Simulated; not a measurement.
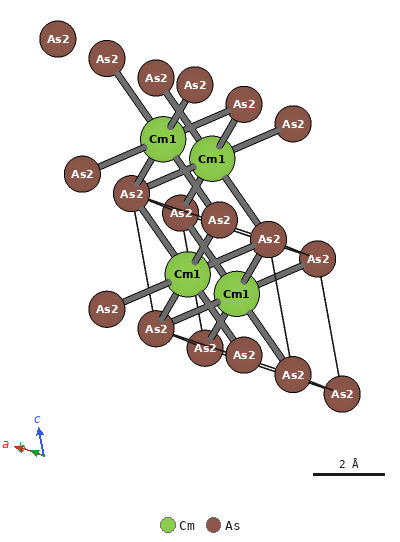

The input geometry (ball-and-stick view of the cell of the calculation, repeated 1 × 2 × 2, seen at an oblique angle; atoms are numbered from 1 in the order of the input). Near neighbours in the crystal (not all of them lie inside the picture): Cm has 6 As at 2.95 Å; As has 6 Cm at 2.95 Å.

## Geometry relaxation, with input and output: CmAs (part 1 of 2)

System: CmAs (2 atoms in the cell).
Method: DFT PBEsol, scalar-relativistic, plane waves, PAW, spin-polarised.

The structure was built on a prototype by a generator; it need not be a known phase. It belongs to a series of runs on one base structure; here: volume × 1.040. Figures and captions count atoms from 1; the log counts them from 0 in places.

The input
```yaml
crystal:
  lattice:
    - [2.0848839161, 1.2037082902, 3.4030840961]
    - [-2.0848839161, 1.2037082902, 3.4030840961]
    - [0.0, -2.4074165804, 3.4030840961]
  atoms:
    - { symbol: Cm, position: [0.5, 0.5, 0.5], spin: 7.34 }
    - { symbol: As, position: [0.0, 0.0, 0.0] }
basis:
  ecutwfc: 420
  ecutrho_ratio: 4
kpoints:
  mp_grid: { grid: [10, 10, 10] }
hamiltonian:
  xc: pbesol
scf:
  occupations: { method: gaussian, width: 0.05 }
output:
  forces: true
  stress: true
  eigenvalues: true
  populations: true
  write_density: true
  write_potential: true
  elf: true
  volumetric_format: npy
magnetization:
  spin_polarized: true
relax:
  f_tol: 0.01
  max_steps: 40
  cell: { stress_tol: 0.1, fix: [volume] }
```

Machine: 4 threads of an Arm (aarch64) CPU, shared host.

Launch command:
```bash
dft run input.yaml --threads 4 --pin off --max-ram 4096MiB --backend cpu --events-out ev --progress --plain --runs-dir out
```

What the program printed
```
Cm: projections on atomic orbitals take those of the free atom [Xe 4f14 5d10] 5f7 6s2 6p6 6d1 7s2, of charge +0.00 (hamiltonian.pseudopotentials.projection_atoms); the dataset's partial waves leave at most 1.5e-4 of an orbital's norm unspanned inside its sphere
Engine: dft, aarch64-unknown-linux-gnu
Pseudopotentials: kind: paw
Pseudopotential: Cm, paw, valence charge 18, recommended cutoff 420 eV (normal), Cm.paw
Pseudopotential: As, paw, valence charge 15, recommended cutoff 420 eV (normal), As.paw
Functional definition: PBEsol
  exchange = pbesol_x
  correlation = pbesol_c
Crystal: 2 atoms, lattice volume = 51.242 Å³
Basis set: ecut = 420 eV, 965 PW (Γ), exchange–correlation on 60×60×60 points (8 copies of the dense FFT grid, shifted against one another)
Bands: 25, of which v1, the nominal top of the filled ones, is band 17 counted from 1 (16 counted from 0)
Symmetry: 12 space group operations
Space group: R-3m (ITA 166), of the structure as read, at distance tolerance 3.7e-5 Å
Magnetic group: BNS 166.97 (UNI 1327), of the structure as read, at distance tolerance 3.7e-5 Å
k-points: 116 of 1000
Non-local potential: Cm, projectors of the file, l = 0: 3, l = 1: 2, l = 2: 2, l = 3: 3
Non-local potential: As, projectors of the file, l = 0: 2, l = 1: 2, l = 2: 3, l = 3: 1
PAW form: soft (Blöchl's): semilocal exchange-correlation on the pseudo side does not see the compensation charge
PAW frozen core: Cm, regenerated for the run's functional, and the local potential with it (the file was generated under x = pbe(κ = 0.804, μ = 0.2195149727645171), c = pbe(β = 0.06672455060314922))
PAW frozen core: As, regenerated for the run's functional, and the local potential with it (the file was generated under x = pbe(κ = 0.804, μ = 0.2195149727645171), c = pbe(β = 0.06672455060314922))
PAW one-centre angular grid: Cm, 590 points (default); XC on 64 Gauss nodes
PAW one-centre angular grid: As, 590 points (default); XC on 64 Gauss nodes
Initial density: superposition of atomic densities (chi_scale 0.1, normalization cell, long waves kept (reshape's long-wave potential 0.00 eV rms))
Starting moments: Σ|m| = 7.34 μB on 1 of 2 sites
Initial wavefunctions: pseudopotential atomic-orbital guess
Functional: x = pbesol(κ = 0.804, μ = 0.12345679012345678), c = pbesol(β = 0.046)
SCF iter   1: F=—  HF=-20809.884276 eV  |F-HF|=—  |Δ(HF+E_count)|=         —  Δρ=2.51e-2 (↑2.51e-2 ↓2.20e-2)  dr2=1.50e0  dr2_m=1.80e-2  M=6.931 μB ∫|m|=7.083 μB  β_m=0.30  ethr=3.10e-3  ⟨swp⟩=5.9  Hψ=21379  notcnv=0
Mixer restart at iter 1: flushing history
preconditioner: auto → Kerker (q_TF=auto, 2.535 Å⁻¹)  [metal: Δε(μ)=0.044 eV  Ē_g=11.340 eV  σ=0.050 eV  W_gap=0.45  n_scr=14 (ndim 8)  ℏωp=23.8 eV  f_vac=0.000  D(μ)=0.40/eV (n_scr^D=0)]
spin=Collinear: Kerker preconditioning applied to the charge; magnetization (m = ρ↑ − ρ↓) channel mixes plain (no charge-response kernel on spin).
SCF iter   2: F=—  HF=-20809.658415 eV  |F-HF|=—  |Δ(HF+E_count)|=   2.26e-1  Δρ=1.67e-2 (↑1.67e-2 ↓1.62e-2)  dr2=6.93e-1  dr2_m=7.07e-3  M=6.936 μB ∫|m|=7.080 μB  β_m=0.54  ethr=3.10e-3  ⟨swp⟩=2.0  Hψ=9216  notcnv=0  defer=407
preconditioner: auto → none  [insulator: Δε(μ)=0.054 eV  Ē_g=11.322 eV  σ=0.050 eV  W_gap=0.54  n_scr=14 (ndim 8)  ℏωp=23.8 eV  f_vac=0.000  D(μ)=0.37/eV (n_scr^D=0)  ε∞_Penn≈5.4]
SCF iter   3: F=—  HF=-20809.453987 eV  |F-HF|=—  |Δ(HF+E_count)|=   2.04e-1  Δρ=3.92e-3 (↑3.69e-3 ↓3.92e-3)  dr2=1.91e-2  dr2_m=2.26e-4  M=6.965 μB ∫|m|=7.097 μB  β_m=0.64  ethr=2.10e-3  ⟨swp⟩=2.4  Hψ=9710  notcnv=0  defer=407
SCF iter   4: F=—  HF=-20809.457754 eV  |F-HF|=—  |Δ(HF+E_count)|=         —  Δρ=1.15e-3 (↑1.15e-3 ↓9.70e-4)  dr2=1.96e-3  dr2_m=1.56e-4  M=6.960 μB ∫|m|=7.111 μB  β_m=0.64  ethr=5.79e-5  ⟨swp⟩=2.5  Hψ=11444  notcnv=0  defer=406
Mixer restart at iter 4: flushing history
SCF iter   5: F=—  HF=-20809.459456 eV  |F-HF|=—  |Δ(HF+E_count)|=   1.70e-3  Δρ=1.16e-3 (↑8.14e-4 ↓1.16e-3)  dr2=2.58e-3  dr2_m=2.13e-5  M=6.963 μB ∫|m|=7.118 μB  β_m=0.60  ethr=5.94e-6  ⟨swp⟩=2.0  Hψ=11260  notcnv=0  defer=409
SCF iter   6: F=—  HF=-20809.461984 eV  |F-HF|=—  |Δ(HF+E_count)|=   2.53e-3  Δρ=6.21e-4 (↑3.78e-4 ↓6.21e-4)  dr2=8.32e-5  dr2_m=9.31e-5  M=6.964 μB ∫|m|=7.122 μB  β_m=0.79  ethr=5.94e-6  ⟨swp⟩=2.0  Hψ=9214  notcnv=0  defer=406
SCF iter   7: F=—  HF=-20809.463470 eV  |F-HF|=—  |Δ(HF+E_count)|=   1.49e-3  Δρ=2.34e-4 (↑1.91e-4 ↓2.34e-4)  dr2=6.93e-5  dr2_m=2.63e-6  M=6.964 μB ∫|m|=7.129 μB  β_m=0.75  ethr=2.52e-7  ⟨swp⟩=2.2  Hψ=9728  notcnv=0  defer=409
SCF iter   8: F=—  HF=-20809.463544 eV  |F-HF|=—  |Δ(HF+E_count)|=   7.40e-5  Δρ=1.16e-4 (↑1.16e-4 ↓3.97e-5)  dr2=4.98e-6  dr2_m=2.36e-6  M=6.965 μB ∫|m|=7.131 μB  β_m=0.82  ethr=2.10e-7  ⟨swp⟩=2.0  Hψ=9667  notcnv=0  defer=409
SCF iter   9: F=—  HF=-20809.463552 eV  |F-HF|=—  |Δ(HF+E_count)|=   8.05e-6  Δρ=3.37e-5 (↑1.39e-5 ↓3.37e-5)  dr2=8.03e-7  dr2_m=1.54e-7  M=6.964 μB ∫|m|=7.131 μB  β_m=0.68  ethr=1.51e-8  ⟨swp⟩=2.0  Hψ=9404  notcnv=0  defer=409
SCF iter  10: F=—  HF=-20809.463553 eV  |F-HF|=—  |Δ(HF+E_count)|=   1.07e-6  Δρ=1.35e-5 (↑4.02e-6 ↓1.35e-5)  dr2=1.31e-7  dr2_m=1.86e-8  M=6.964 μB ∫|m|=7.131 μB  β_m=0.84  ethr=2.43e-9  ⟨swp⟩=2.0  Hψ=9395  notcnv=0  defer=409
SCF iter  11: F=—  HF=-20809.463554 eV  |F-HF|=—  |Δ(HF+E_count)|=   4.65e-7  Δρ=8.04e-7 (↑4.56e-7 ↓8.04e-7)  dr2=6.54e-10  dr2_m=1.28e-10  M=6.964 μB ∫|m|=7.131 μB  β_m=0.88  ethr=3.98e-10  ⟨swp⟩=2.0  Hψ=9627  notcnv=0  defer=409
SCF iter  12: F=-20809.463554 eV  HF=-20809.463554 eV  |F-HF|=3.64e-12  |Δ(HF+E_count)|=  7.64e-10  Δρ=2.16e-7 (↑1.44e-7 ↓2.16e-7)  dr2=3.60e-11  dr2_m=7.32e-12  M=6.964 μB ∫|m|=7.131 μB  ethr=1.98e-12  ⟨swp⟩=9.2  Hψ=32932  notcnv=0
SCF 1 converged in 12 iterations: F = -20809.463554 eV  dr2 = 3.60e-11
  greatest PAW one-centre occupation: 0.999 electrons in one spin orbital (limit 2), on the As atom at site 1 (counted from 0), in its partial waves of l = 2
relax step   1: F+E_penalty+E_count = -20809.46355390 eV  Δ(F+E_penalty+E_count) = +0.000e0 eV  max|allowed force component| = 7.152e-29 eV/Å  Δτ_max = 0.0000 Å  P = -2.632 GPa  Ω = 51.242 Å³  fix = [volume]  reactions: volume -2.632 GPa  (12 SCF iters, accepted)
Initial density: handed on by an earlier stage of this run
Starting moments: Σ|m| = 7.34 μB on 1 of 2 sites; this step starts from the density that it was given
Initial wavefunctions: pseudopotential atomic-orbital guess (no wavefunctions were taken with the density)
iter 1 solved again at ethr=5.10e-8 eV; its pass at ethr=3.10e-3 eV (dr2=1.68e-5 eV) is discarded
SCF iter   1: F=—  HF=-20809.463554 eV  |F-HF|=—  |Δ(HF+E_count)|=         —  Δρ=5.12e-7 (↑1.67e-7 ↓5.12e-7)  dr2=7.34e-11  dr2_m=4.10e-11  M=6.964 μB ∫|m|=7.131 μB  β_m=0.65  ethr=5.10e-8  ⟨swp⟩=3.1  Hψ=38120  notcnv=0
eigensolver tolerance schedule: the retry pair's looser diagonalisation over-reported the residual by 229491.07 of it (diagonalisation noise at an unbounded share of the residual, at the tolerance the schedule requests for it); recorded, not acted on — ethr = c·dr2/N_el stays at c = 1.0e-1
preconditioner: auto → Kerker (q_TF=auto, 2.535 Å⁻¹)  [metal: Δε(μ)=0.032 eV  Ē_g=11.304 eV  σ=0.050 eV  W_gap=0.35  n_scr=14 (ndim 8)  ℏωp=23.8 eV  f_vac=0.000  D(μ)=0.32/eV (n_scr^D=0)]
spin=Collinear: Kerker preconditioning applied to the charge; magnetization (m = ρ↑ − ρ↓) channel mixes plain (no charge-response kernel on spin).
SCF iter   2: F=—  HF=-20809.463554 eV  |F-HF|=—  |Δ(HF+E_count)|=   2.34e-7  Δρ=3.00e-7 (↑1.24e-7 ↓3.00e-7)  dr2=2.34e-11  dr2_m=1.47e-11  M=6.964 μB ∫|m|=7.131 μB  β_m=0.37  ethr=1.00e-12  ⟨swp⟩=3.5  Hψ=13183  notcnv=0
SCF iter   3: F=-20809.463554 eV  HF=-20809.463554 eV  |F-HF|=0.00e0  |Δ(HF+E_count)|=    0.00e0  Δρ=2.10e-7 (↑7.11e-8 ↓2.10e-7)  dr2=9.95e-12  dr2_m=6.71e-12  M=6.964 μB ∫|m|=7.131 μB  ethr=1.00e-12  ⟨swp⟩=4.5  Hψ=24069  notcnv=0
SCF 2 converged in 3 iterations: F = -20809.463554 eV  dr2 = 9.95e-12
relax step   2: F+E_penalty+E_count = -20809.46355390 eV  Δ(F+E_penalty+E_count) = -2.547e-11 eV  max|allowed force component| = 6.942e-29 eV/Å  Δτ_max = 0.0000 Å  P = -2.632 GPa  Ω = 51.242 Å³  fix = [volume]  reactions: volume -2.632 GPa  stress off target by 1.93e-2 GPa on what of the cell is left free  SCF on the basis re-selected at this cell (its energy is not comparable with the rows above)  (3 SCF iters)
```

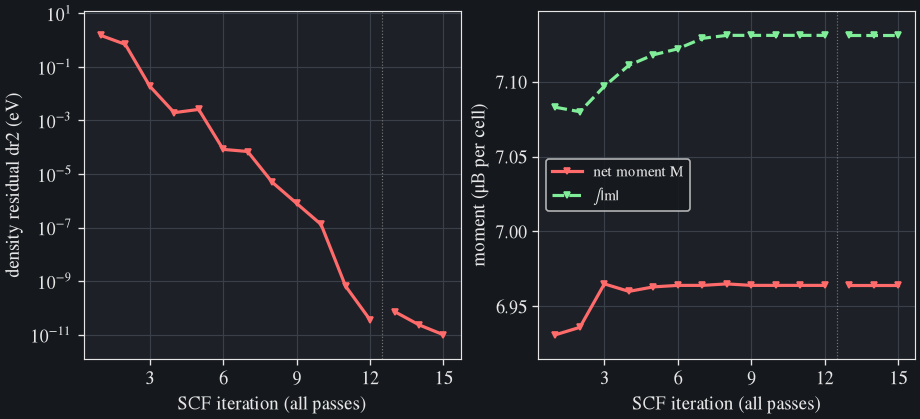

Convergence of the self-consistent field: density residual dr2 and magnetic moment against the SCF iteration. The dotted lines part the SCF passes of the relaxation: geometry steps, rejected trials and re-solves on a re-selected basis. The passes take 12 and 3 iterations. The net moment stays at 7.0 μB per cell.

```
basis re-selected at this cell: Δ(F+E_penalty+E_count) = -2.547e-11 eV, ΔP = +0.000 GPa vs the last step (what re-selecting the basis moved, of the pressure what is left beyond the Pulay correction that the steps carried, after the strain that the cell walked since its last selection, with what the two solves' SCF thresholds leave and, on support functions, any second-order correction that the steps lacked; it is no measure of the basis error at this ecutwfc). This SCF's stress stands 1.93e-2 GPa from its target on what of the cell is left free (relax.cell.stress_tol is 1.00e-1 GPa) and its largest allowed force component is 6.94e-29 eV/Å (relax.f_tol is 1.00e-2 eV/Å): within both
SCF converged after 3 iterations
Magnetization: 6.9644 μB (19.9822 up, 13.0178 down)
Absolute magnetization: 7.1277 μB (∫|ρ↑−ρ↓|, with the PAW one-centre terms)
Spin contamination: 0.0389 ħ² per cell (⟨S²⟩ above its minimum at these occupations)
Per-site moments (μB) at R_I (Å): [(6.688309683703896, 1.2160637079089502), (-0.07793620385495782, 1.2160637079089502)]
Free energy (F): -20809.463554 eV
Harris-Foulkes:  -20809.463554 eV  (|F-HF|=0.00e0)
Internal energy: -20809.463149 eV  (E = F + TS)
E sigma→0 (E₀):  -20809.463352 eV
Entropy (-TS):   -0.000404 eV (-0.202 meV/atom)
Fermi energy:    13.009116 eV
--- Per-component energies (eV) ---
  E_band       = -190.673500
  E_kinetic    = 461.522902
  E_local      = -3435.742462  (includes V_loc(G=0)·N_el)
  E_nonlocal   = 115.079476
  E_hartree    = 1594.677922
  E_xc         = -254.498352
  E_vxc        = -272.339387  (∫ρ·V_xc dr)
  E_paw        = -15499.467821  (= ΣΔE_a)
  E_vpaw       = -248.550006  (= ΣTr[D̂ρ^β])
  E_aug_tail   = 0.000009  (compensation charges beyond the density's cutoff)
  E_ewald      = -3792.252891
  E_core_change = 1.218067  (= ΣΔE_core)
  E_smearing   = -0.000404  (= −TS)
  E_closure    = -0.000000  (closes the sum)
  Σ components = -20809.463554   (vs F -20809.463554, Δ=0.00e0)
--- Forces (eV/Å), atoms counted from 1 ---
  atom   1  Cm     0.00000000     0.00000000     0.00000000
  atom   2  As     0.00000000     0.00000000    -0.00000000
  max |Σ_I F_I| component: 1.30e-28 eV/Å
```

Run time: a run of the PBEsol fixed-volume relaxation behind this (2 atoms in its input) took 19 s of wall time on 4 threads (processor not recorded). The program was a development build.
